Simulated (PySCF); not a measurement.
# C7H7N: runs on many settings, part 2 of 2

PySCF 2.14.0. Atoms count from 0.

## Step 5: Ultraviolet spectrum: PBE0/6-31G-J

The job: settings as JSON, then the geometry in Å.

```
{"job": {"kind": "uv", "xc": "PBE0", "basis": "6-31G-J", "nstates": 1, "ntriplets": 2, "tda": true, "grid": 3}, "charge": 0, "multiplicity": 1}
C     -4.623454     0.027685     0.273258
C     -3.184859    -0.036732     0.276253
C     -1.977496    -0.089814     0.277013
C     -0.625845    -0.149959     0.278157
C      0.586394    -0.199219     0.276247
C      1.984716    -0.304867     0.313642
N      2.733686     0.475829    -0.339010
C      4.147364     0.329335    -0.271118
H     -5.015166    -0.276810     1.244456
H     -5.023790    -0.637102    -0.493051
H     -4.951887     1.045779     0.061971
H      2.371414    -1.118659     0.953588
H      4.480521    -0.495123     0.377477
H      4.570162     1.268739     0.090053
H      4.523826     0.168909    -1.283296
```

With the program's defaults for keys left out, this is: TDA PBE0/6-31G-J, vertical, gas phase, core orbitals frozen in the response.

The log of the run:

```text
coarse grid: 13008 points
cycle   1  E = -325.1724767830  dE =  1.311e+00  |g| = 3.516e-01  |ddm| = 1.207e+01
cycle   2  E = -325.1481063861  dE =  2.437e-02  |g| = 4.965e-01  |ddm| = 9.115e+00
cycle   3  E = -325.2039108925  dE = -5.580e-02  |g| = 1.234e-01  |ddm| = 3.876e+00
cycle   4  E = -325.2074161582  dE = -3.505e-03  |g| = 3.232e-02  |ddm| = 5.681e-01
cycle   5  E = -325.2076090107  dE = -1.929e-04  |g| = 1.612e-02  |ddm| = 2.097e-01
cycle   6  E = -325.2076781137  dE = -6.910e-05  |g| = 4.105e-03  |ddm| = 4.101e-02
cycle   7  E = -325.2076823671  dE = -4.253e-06  |g| = 8.927e-04  |ddm| = 1.850e-02
final grid: 181384 points
cycle   8  E = -325.1380434850  dE = -1.119e-04  |g| = 8.051e-03  |ddm| = 1.154e-01
cycle   9  E = -325.1380405020  dE =  2.983e-06  |g| = 8.046e-03  |ddm| = 3.155e-02
cycle  10  E = -325.1380541212  dE = -1.362e-05  |g| = 3.330e-03  |ddm| = 2.306e-02
cycle  11  E = -325.1380569787  dE = -2.857e-06  |g| = 7.170e-04  |ddm| = 1.159e-02
cycle  12  E = -325.1380570828  dE = -1.042e-07  |g| = 3.228e-04  |ddm| = 1.590e-03
cycle  13  E = -325.1380571073  dE = -2.448e-08  |g| = 8.802e-05  |ddm| = 1.685e-03
cycle  14  E = -325.1380571092  dE = -1.895e-09  |g| = 1.115e-05  |ddm| = 4.536e-04
cycle  15  E = -325.1380571092  dE = -6.366e-12  |g| = 9.707e-06  |ddm| = 5.046e-05
converged SCF energy = -325.1380571092

Static polarisability (au): isotropic 94.809, principal 37.754 49.114 197.558

Singlet excitations
state   eV       nm        f      main configurations
  1   4.0779    304.0   0.00067   H-1->L 0.93

Triplet excitations (Tamm-Dancoff, eV): 3.0740 3.2995
```

Run time: 12 s. Hardware: 1 thread of Arm Neoverse V1, shared host; peak memory 0.8 GiB.

The orbitals next to the gap, with their largest atomic shares:

```
orbital     eV                      atoms
 HOMO−3  -8.93  C2 25 %, C5 22 %, N6 16 %
 HOMO−2  -7.07  N6 69 %, H12 7 %, H11 6 %
 HOMO−1  -6.92  C4 27 %, C1 27 %, C2 16 %
   HOMO  -6.69  C1 23 %, C4 23 %, C3 16 %
   LUMO  -1.29  N6 28 %, C3 18 %, C5 18 %
 LUMO+1  -0.09  C4 30 %, C1 29 %, C3 15 %
 LUMO+2   1.66  C5 25 %, C2 20 %, C1 19 %
```

Ground-state properties from the same run:

```
           property  computed
  dipole moment (D)      1.59
polarisability (Å³)     14.05
 HOMO–LUMO gap (eV)      5.40
      −ε(HOMO) (eV)      6.69
```

## Step 6: Ultraviolet spectrum: OPBE/6-311G**

Settings changed since step 5:

```diff
@@ -1,2 +1,2 @@
-{"job": {"kind": "uv", "xc": "PBE0", "basis": "6-31G-J", "nstates": 1, "ntriplets": 2, "tda": true, "grid": 3}, "charge": 0, "multiplicity": 1}
+{"job": {"kind": "uv", "xc": "OPBE", "basis": "6-311G**", "nstates": 3, "ntriplets": 2, "tda": false, "scf": {"aux": "def2-universal-jkfit", "conv": 1e-08}}, "charge": 0, "multiplicity": 1}
 C     -4.623454     0.027685     0.273258
```

Level: TDDFT OPBE/6-311G**, vertical, gas phase, core orbitals frozen in the response.

The log of the run:

```text
final grid: 127056 points
cycle   1  E = -325.4237474732  dE =  1.035e+00  |g| = 5.197e-01  |ddm| = 1.450e+01
cycle   2  E = -325.3637150858  dE =  6.003e-02  |g| = 7.147e-01  |ddm| = 1.149e+01
cycle   3  E = -325.4690372709  dE = -1.053e-01  |g| = 3.500e-01  |ddm| = 1.124e+01
cycle   4  E = -325.4988009183  dE = -2.976e-02  |g| = 7.491e-02  |ddm| = 2.102e+00
cycle   5  E = -325.4988227980  dE = -2.188e-05  |g| = 7.502e-02  |ddm| = 4.219e-01
cycle   6  E = -325.5004627940  dE = -1.640e-03  |g| = 1.005e-02  |ddm| = 1.242e-01
cycle   7  E = -325.5004859666  dE = -2.317e-05  |g| = 3.040e-03  |ddm| = 3.931e-02
cycle   8  E = -325.5004883567  dE = -2.390e-06  |g| = 7.832e-04  |ddm| = 2.190e-02
cycle   9  E = -325.5004883423  dE =  1.443e-08  |g| = 8.156e-04  |ddm| = 2.702e-03
cycle  10  E = -325.5004885052  dE = -1.629e-07  |g| = 1.545e-04  |ddm| = 4.996e-03
cycle  11  E = -325.5004885117  dE = -6.476e-09  |g| = 4.036e-05  |ddm| = 3.709e-04
converged SCF energy = -325.5004885117

Static polarisability (au): isotropic 108.580, principal 44.473 55.679 225.587

Singlet excitations
state   eV       nm        f      main configurations
  1   3.6161    342.9   0.00026   H->L 0.60, H-2->L 0.40
  2   3.7527    330.4   0.00087   H-2->L 0.59, H->L 0.40
  3   4.2326    292.9   0.24821   H-1->L 0.75, H-2->L+1 0.20

Triplet excitations (Tamm-Dancoff, eV): 2.9235 3.1510
```

Run time: 24 s. Hardware: 1 thread of Arm Neoverse V1, shared host.

In short: HOMO -5.76 eV, LUMO -2.31 eV; lowest singlet 3.62 eV.

## Step 7: Run by run: electronic excitations

Excitations and ground-state properties, with basis size and wall time:

```
          run  lowest singlet (eV)  brightest (eV)      f  gap (eV)  α (Å³)  μ (D)  functions  time
 PBE0/6-31G-J                 4.08            4.08  0.001      5.40   14.05   1.59        124  12 s
OPBE/6-311G**                 3.62            4.23  0.248      3.45   16.09   1.60        186  24 s
```

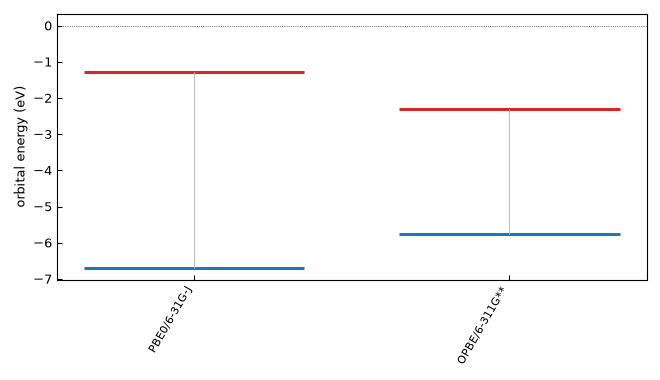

HOMO (blue) and LUMO (red) run by run.

## Step 8: Results

This closing draws on all 2 parts.

| quantity | value |
| --- | --- |
| ¹³C shifts against TMS (wB97X/pcSseg-1) | 149.2, 89.9, 85.8, 75.1, 71.7, 51.3, 4.8 ppm |
| ¹H shifts against TMS (wB97X/pcSseg-1, means over atoms taken as alike) | 7.57, 3.76, 2.08 ppm |
| ¹⁵N shifts against NH3 (wB97X/pcSseg-1) | 421.9 ppm |
| largest coupling of the table (PBE0/Sadlej pVTZ) | ¹J(C,C) C3–C4, 201.5 Hz |
| lowest singlet (PBE0/6-31G-J) | 4.08 eV (304 nm), f = 0.001 |
| lowest triplet | 3.07 eV |
| range of the lowest singlet | 3.62 to 4.08 eV |
| property runs in this session | 5, of which 0 failed and 1 gave unsound results |

What this shows: Single values in the summary come from the first sound run of each kind (wB97X/pcSseg-1; PBE0/Sadlej pVTZ; PBE0/6-31G-J), which need not be the best level. At wB97X/pcSseg-1: Shielding is most anisotropic at N6 (span 875 ppm, paramagnetic term -482 ppm). In the run at PBE0/Sadlej pVTZ, the largest coupling of the table is C3–C4, 201.5 Hz, of which the Fermi-contact term gives 196.6 Hz. The first singlet state (HOMO−1→LUMO 0.93) lies at 4.08 eV and is dark. The lowest triplet lies 1.00 eV below the lowest singlet. The lowest singlet runs from 3.62 eV (OPBE/6-311G**) to 4.08 eV (PBE0/6-31G-J), while the orbital gap spans 3.45 to 5.40 eV. Some runs use the Tamm-Dancoff approximation and others full TDDFT, which shifts states apart from functional and basis. The lowest state need not be the same one in every run. The runs solved for a few states only, so the brightest column depends on that window. Couplings from bases without tight functions are rough.
